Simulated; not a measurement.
# C$_{2}$F$_{3}$N (charge +1): single-point calculation

C$_{2}$F$_{3}$N, charge +1, multiplicity 2, computed with UKS r2SCAN-D4/def2-TZVPP.

The geometry comes from this level: PBE0-D4/def2-TZVPP.

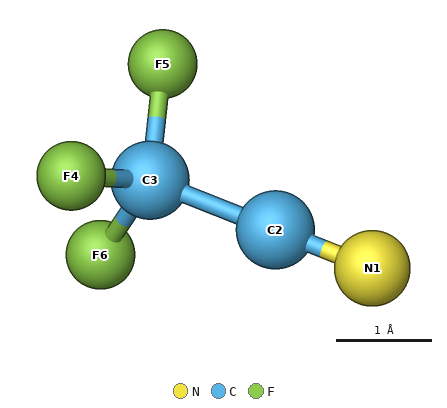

**Figure 1.** The input geometry (ball-and-stick view, seen at a tilt; atoms are numbered from 1 in the order of the input).

## Results in brief

- outcome: converged
- total energy: −11699.5675 eV
- mean-field energy: −11699.5460 eV
- ⟨S²⟩: 0.758
- SCF solution under orbital rotations: stable
- hardware: 4 threads of Intel Xeon @ 2.50GHz (Skylake/Cascade Lake), 189 GiB of memory available, shared host
- wall time: 2.7 min (CPU time 8.2 min)
- peak memory: 0.55 GiB

## The input
```yaml
crystal:
  periodic: [false, false, false]
  atoms:
    - { symbol: "N", position_ang: [2.32880346, 0.02582154, 0.02336587] }
    - { symbol: C, position_ang: [1.18281786, 0.01360084, 0.01177145] }
    - { symbol: C, position_ang: [-0.29850521, -0.00223903, -0.00320724] }
    - { symbol: F, position_ang: [-0.73692325, -0.9926383, -0.76835962] }
    - { symbol: F, position_ang: [-0.76585604, -0.17310191, 1.22599939] }
    - { symbol: F, position_ang: [-0.76269682, 1.14436687, -0.48110985] }
magnetization:
  spin_polarized: true
  initial_magnetization: 1
total_charge: 1
basis:
  gaussian: { orbitals: def2-TZVPP }
hamiltonian:
  xc: r2scan
  dispersion: d4
```

Launched with:
```bash
dft run input.yaml --threads 4 --pin off --max-ram 10240MiB --backend cpu --events-out ev --progress --plain --runs-dir out
```

## What the program printed
```
Engine: dft, x86_64-unknown-linux-gnu
Functional definition: r2SCAN
  parameter k0 = 0.174
  parameter k1 = 0.065
  parameter a1 = 4.9479
  exchange = r2scan_x(k0 = k0, k1 = k1, a1 = a1)
  correlation = r2scan_c
983 factors; their error is unknown
mean field evaluation 1: about -11691.9994 eV, gradient 5.2e1 eV
mean field evaluation 2: about -11657.7185 eV, gradient 1.1e2 eV
mean field evaluation 4: about -11697.6242 eV, gradient 2.1e1 eV
mean field evaluation 8: about -11698.9777 eV, gradient 8.4e0 eV
mean field evaluation 16: about -11699.3616 eV, gradient 3.6e-1 eV
mean field evaluation 32: about -11699.5460 eV, gradient 9.8e-3 eV
mean field evaluation 64: about -11699.5270 eV, gradient 2.0e0 eV
mean field evaluation 96: about -11699.5457 eV, gradient 1.2e-1 eV
mean field evaluation 128: about -11697.9569 eV, gradient 1.1e1 eV
mean field evaluation 160: about -11699.4588 eV, gradient 2.7e0 eV
mean field evaluation 192: about -11699.5340 eV, gradient 2.1e-1 eV
mean field -11699.54595585 eV, -429.9503836403 hartree, gradient 9.5e-6 eV, S^2 0.757519; 20 other end points of the search recorded, 0 dependent functions left out
reference -11699.54596252 eV, -429.9503838857 hartree; 23, 22 occupied and 163, 164 virtual orbitals, 983 factors
Total energy: -11699.56746922 eV, -429.9511742420 hartree
```
